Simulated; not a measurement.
# Structure: 2H-MoTe₂ bilayer

2H-MoTe₂ bilayer; a = 3.501 Å in the plane. This is the relaxed structure, by PBE with D4 dispersion.

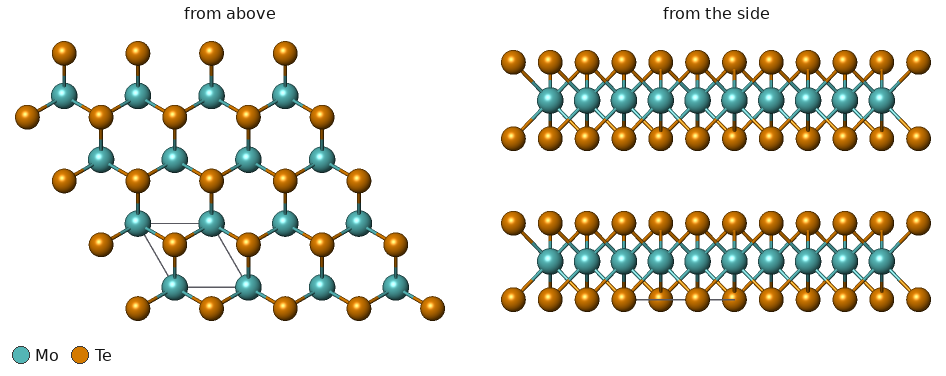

Two layers lie on one another. The gap between them, from the highest nuclei of one to the lowest of the next, measures 4.01 Å, and no bonds cross it. Atoms on its two sides lie straight above one another. Around each Mo lie six Te, at the corners of a trigonal prism, 2.72 Å away. Seen from above, the lower neighbours of Mo hide right under the upper ones, as in any trigonal prism that stands upright.

Measured cost: 83 s on 4 threads of Intel Xeon Platinum 8488C (Sapphire Rapids), shared host (cell relaxation, PBE-D4, Te2Mo, 6 atoms, k-mesh 12×12×1, cutoff 420 eV).
